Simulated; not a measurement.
# AlClH₂O₂Si with the probe H2O: a probe moved round a molecule, part 2 of 2

How does the energy of AlClH₂O₂Si (SMILES [Cl][Al]1[O][SiH2][O]1) with the probe H2O change over two coordinates at once? A grid of runs gives the map.

RHF/def2-SVPD. The steps go on from the part before.

## Step 4: The grid

The probe is moved over a plane parallel to the molecule's main plane, 4.32 Å above it (x and y are the axes of that plane, centred on the molecule).

The axes are (1) x of the probe's O atom: 17 values from −3.84 Å; (2) y of the probe's O atom: 13 values from −2.88 Å.

Nothing else is relaxed (molecule and probe rigid, the probe upright with O nearest the plane). Energies count from molecule and probe far apart, each relaxed in its own basis (no counterpoise correction). Points are written as (first, second).

The probe H2O moves over a plane: parallel to the molecule's main plane, 4.32 Å above it. The molecule is turned into the frame of its main axes, as the inputs below show.

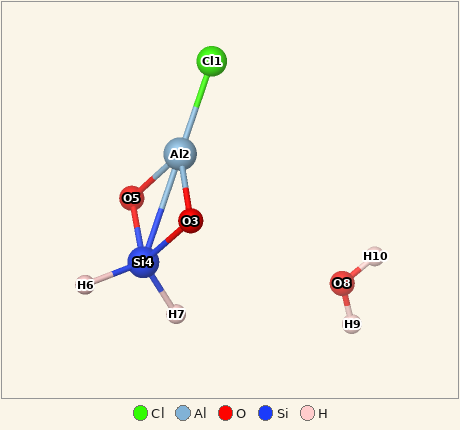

The geometry at (−0.96 Å, 0.96 Å).

Below, 2 of the grid's runs; all are launched alike.

## Step 5: Point (−0.96 Å, 0.96 Å)

input.yaml reads:

```yaml
crystal:
  periodic: [false, false, false]
  atoms:
    - { symbol: Cl, position_ang: [2.637352, 0.0, 2.8e-05] }
    - { symbol: Al, position_ang: [0.564205, -1.0e-06, -9.9e-05] }
    - { symbol: O, position_ang: [-0.674591, 1.200878, 4.9e-05] }
    - { symbol: Si, position_ang: [-1.852372, 1.0e-06, -2.6e-05] }
    - { symbol: O, position_ang: [-0.674594, -1.200878, 4.9e-05] }
    - { symbol: H, position_ang: [-2.683664, 1.0e-06, -1.215517] }
    - { symbol: H, position_ang: [-2.683779, 1.0e-06, 1.215398] }
    - { symbol: O, position_ang: [-0.96, 0.96, 4.32] }
    - { symbol: H, position_ang: [-1.716001, 0.96, 4.884308] }
    - { symbol: H, position_ang: [-0.203999, 0.96, 4.884308] }
basis:
  gaussian: { orbitals: def2-SVPD }
hamiltonian:
  xc: hf
output:
  forces: true
```

On the command line:

```
> dft run input.yaml --threads 1 --pin off --max-ram 2560MiB --backend cpu --events-out ev --progress --plain --runs-dir out
```

The log of the run:

```text
Warning: RAYON_NUM_THREADS=1 ignored (pool sized by the plan → 1); use --threads N
Engine: dft, aarch64-unknown-linux-gnu
Functional definition: HF
  exchange = exact_x
  correlation = 0
1666 factors; integrals over basis functions are off by at most 9.8e-4 eV
mean field evaluation 1: about -33110.0038 eV, gradient 6.1e1 eV
mean field evaluation 2: about -33110.1751 eV, gradient 6.1e1 eV
mean field evaluation 4: about -33117.3363 eV, gradient 3.6e0 eV
mean field evaluation 8: about -33117.4031 eV, gradient 3.2e-1 eV
mean field -33117.40356206 eV, -1217.0421331234 hartree, gradient 1.6e-5 eV, S^2 0.000000; 0 other end points of the search recorded, 0 dependent functions left out
the calculation of the forces begins
reference -33117.40356206 eV, -1217.0421331234 hartree; 36, 36 occupied and 140, 140 virtual orbitals, 1666 factors
Total energy: -33117.40356206 eV, -1217.0421331234 hartree
Atom 0 at     2.637352     0.000000     0.000028 Å, force     0.045746    -0.005566    -0.010577 eV/Å
Atom 1 at     0.564205    -0.000001    -0.000099 Å, force    -0.126406     0.043647     0.119293 eV/Å
Atom 2 at    -0.674591     1.200878     0.000049 Å, force     0.009445    -0.016786    -0.110122 eV/Å
Atom 3 at    -1.852372     0.000001    -0.000026 Å, force     0.034086     0.056143     0.140353 eV/Å
Atom 4 at    -0.674594    -1.200878     0.000049 Å, force     0.020773    -0.042878    -0.055881 eV/Å
Atom 5 at    -2.683664     0.000001    -1.215517 Å, force    -0.004407    -0.005223    -0.030666 eV/Å
Atom 6 at    -2.683779     0.000001     1.215398 Å, force    -0.010045    -0.009593    -0.035859 eV/Å
Atom 7 at    -0.960000     0.960000     4.320000 Å, force     0.056059    -0.036745    -0.020497 eV/Å
Atom 8 at    -1.716001     0.960000     4.884308 Å, force    -0.012310     0.001189    -0.015336 eV/Å
Atom 9 at    -0.203999     0.960000     4.884308 Å, force    -0.012942     0.015812     0.019290 eV/Å
Dipole moment:     0.014740     0.014359     0.454670 e Å
```

Wall time 13 s (1 thread of Arm Neoverse N1, shared host); peak memory 0.44 GiB.

That is −0.87 kcal/mol from the zero.

## Step 6: Grid point (0.48 Å, 0.00 Å)

Changes to input.yaml since step 5:

```diff
@@ -10,5 +10,5 @@
     - { symbol: H, position_ang: [-2.683779, 1.0e-06, 1.215398] }
-    - { symbol: O, position_ang: [-0.96, 0.96, 4.32] }
-    - { symbol: H, position_ang: [-1.716001, 0.96, 4.884308] }
-    - { symbol: H, position_ang: [-0.203999, 0.96, 4.884308] }
+    - { symbol: O, position_ang: [0.48, 0.0, 4.32] }
+    - { symbol: H, position_ang: [-0.276001, 0.0, 4.884308] }
+    - { symbol: H, position_ang: [1.236001, 0.0, 4.884308] }
 basis:
```

On the command line:

```
> dft run input.yaml --threads 1 --pin off --max-ram 2560MiB --backend cpu --events-out ev --progress --plain --runs-dir out
```

The log of the run:

```text
Warning: RAYON_NUM_THREADS=1 ignored (pool sized by the plan → 1); use --threads N
Engine: dft, aarch64-unknown-linux-gnu
Functional definition: HF
  exchange = exact_x
  correlation = 0
1666 factors; integrals over basis functions are off by at most 9.6e-4 eV
mean field evaluation 1: about -33110.0930 eV, gradient 6.1e1 eV
mean field evaluation 2: about -33110.2643 eV, gradient 6.1e1 eV
mean field evaluation 4: about -33117.3903 eV, gradient 3.6e0 eV
mean field evaluation 8: about -33117.4570 eV, gradient 3.1e-1 eV
mean field evaluation 16: about -33117.4574 eV, gradient 8.1e-6 eV
mean field -33117.45739068 eV, -1217.0441112885 hartree, gradient 8.1e-6 eV, S^2 0.000000; 0 other end points of the search recorded, 0 dependent functions left out
the calculation of the forces begins
reference -33117.45739068 eV, -1217.0441112885 hartree; 36, 36 occupied and 140, 140 virtual orbitals, 1666 factors
Total energy: -33117.45739068 eV, -1217.0441112885 hartree
Atom 0 at     2.637352     0.000000     0.000028 Å, force     0.042638    -0.000000    -0.045090 eV/Å
Atom 1 at     0.564205    -0.000001    -0.000099 Å, force    -0.018242     0.000000     0.244651 eV/Å
Atom 2 at    -0.674591     1.200878     0.000049 Å, force    -0.063094     0.008734    -0.077323 eV/Å
Atom 3 at    -1.852372     0.000001    -0.000026 Å, force     0.128360    -0.000000     0.053207 eV/Å
Atom 4 at    -0.674594    -1.200878     0.000049 Å, force    -0.063094    -0.008734    -0.077323 eV/Å
Atom 5 at    -2.683664     0.000001    -1.215517 Å, force    -0.018077     0.000000    -0.011421 eV/Å
Atom 6 at    -2.683779     0.000001     1.215398 Å, force    -0.018955     0.000000    -0.005425 eV/Å
Atom 7 at     0.480000     0.000000     4.320000 Å, force     0.020114    -0.000000    -0.065613 eV/Å
Atom 8 at    -0.276001     0.000000     4.884308 Å, force    -0.019297     0.000000    -0.012861 eV/Å
Atom 9 at     1.236001     0.000000     4.884308 Å, force     0.009646    -0.000000    -0.002801 eV/Å
Dipole moment:     0.031350     0.000000     0.462926 e Å
```

Wall time 14 s (1 thread of Arm Neoverse N1, shared host); peak memory 0.45 GiB.

Energy on the map's scale: −2.11 kcal/mol.

## Step 7: All points together

119 points were computed, 102 more follow by symmetry. Energies in kcal/mol, from molecule and probe far apart, each relaxed in its own basis (no counterpoise correction); the table lists every other line.

```csv
"y of the probe's O atom (Å) ↓, x of the probe's O atom (Å) →",−3.84,−2.88,−1.92,−0.96,0.00,0.96,1.92,2.88,3.84
2.88,0.00,0.06,0.08,−0.03,−0.28,−0.49,−0.45,−0.25,−0.10
2.40,−0.02,0.02,0.00,−0.18,−0.53,−0.77,−0.64,−0.33,−0.12
1.92,−0.05,−0.03,−0.10,−0.39,−0.85,−1.10,−0.86,−0.41,−0.13
1.44,−0.08,−0.07,−0.22,−0.63,−1.21,−1.45,−1.07,−0.49,−0.15
0.96,−0.10,−0.10,−0.32,−0.87,−1.55,−1.78,−1.26,−0.55,−0.15
0.48,−0.12,−0.12,−0.39,−1.05,−1.80,−2.02,−1.39,−0.59,−0.16
0.00,−0.13,−0.12,−0.42,−1.12,−1.89,−2.11,−1.44,−0.60,−0.16
−0.48,−0.12,−0.12,−0.39,−1.05,−1.80,−2.02,−1.39,−0.59,−0.16
−0.96,−0.10,−0.10,−0.32,−0.87,−1.55,−1.78,−1.26,−0.55,−0.15
−1.44,−0.08,−0.07,−0.22,−0.63,−1.21,−1.45,−1.07,−0.49,−0.15
−1.92,−0.05,−0.03,−0.10,−0.39,−0.85,−1.10,−0.86,−0.41,−0.13
−2.40,−0.02,0.02,0.00,−0.18,−0.53,−0.77,−0.64,−0.33,−0.12
−2.88,0.00,0.06,0.08,−0.03,−0.28,−0.49,−0.45,−0.25,−0.10
```

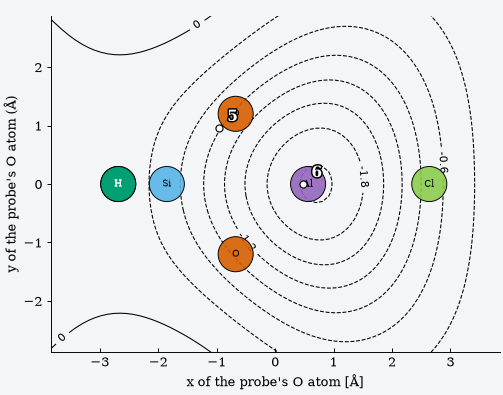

The map; numbers mark the steps of this session that print a point's run. The picture shows contour lines labelled in kcal/mol, labelled circles for the molecule's atoms, projected on the plane. Between grid points the surface is interpolated.

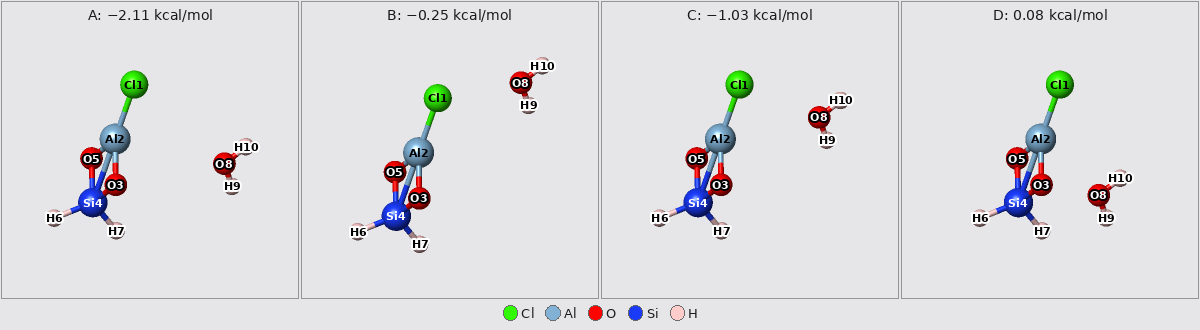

Structures on the grid, at one scale: A at (0.48 Å, 0.00 Å); B at (2.88 Å, −2.88 Å); C at (1.44 Å, −1.92 Å); D at (−1.92 Å, −2.88 Å).

On the same grid, largest force on an atom (eV/Å):

```tsv
y of the probe's O atom (Å) ↓, x of the probe's O atom (Å) →	−3.84	−2.88	−1.92	−0.96	0.00	0.96	1.92	2.88	3.84
2.88	0.105	0.117	0.115	0.112	0.121	0.121	0.112	0.102	0.089
2.40	0.125	0.141	0.134	0.129	0.144	0.145	0.133	0.119	0.103
1.92	0.147	0.168	0.155	0.147	0.169	0.171	0.155	0.137	0.116
1.44	0.169	0.196	0.177	0.164	0.193	0.197	0.177	0.153	0.129
0.96	0.188	0.221	0.197	0.179	0.215	0.221	0.195	0.167	0.139
0.48	0.201	0.239	0.211	0.189	0.231	0.236	0.207	0.176	0.145
0.00	0.206	0.246	0.217	0.193	0.236	0.242	0.211	0.179	0.148
−0.48	0.201	0.239	0.211	0.189	0.231	0.236	0.207	0.176	0.145
−0.96	0.188	0.221	0.197	0.179	0.215	0.221	0.195	0.167	0.139
−1.44	0.169	0.196	0.177	0.164	0.193	0.197	0.177	0.153	0.129
−1.92	0.147	0.168	0.155	0.147	0.169	0.171	0.155	0.137	0.116
−2.40	0.125	0.141	0.134	0.129	0.144	0.145	0.133	0.119	0.103
−2.88	0.105	0.117	0.115	0.112	0.121	0.121	0.112	0.102	0.089
```

## Step 8: Summary of results

This closing draws on all 2 parts.

| quantity | value |
| --- | --- |
| lowest point | (0.48 Å, 0.00 Å), −2.11 kcal/mol |
| highest computed point | (−1.92 Å, −2.88 Å), 2.20 kcal/mol above the lowest |
| largest force on an atom (eV/Å) | 0.089 at (3.84 Å, −2.88 Å) to 0.246 at (−2.88 Å, 0.00 Å); 0.245 at the lowest point |
| time for the whole task | 28 min on 1 thread, shared host |

In words: The lowest computed point is at (0.48 Å, 0.00 Å), −2.11 kcal/mol from molecule and probe far apart, each relaxed in its own basis (no counterpoise correction). The grid is coarse, so the lowest point of the scanned range may lie between grid points; coordinates that were held can hide deeper minima. No other kind of well shows on this grid. The highest computed point, (−1.92 Å, 2.88 Å), lies 2.20 kcal/mol above the lowest. Near the minimum the curvatures are about 0.036 and 0.047 eV/Å² along the soft and the stiff direction. No counterpoise correction was made, so wells between separate parts tend to come out somewhat too deep.
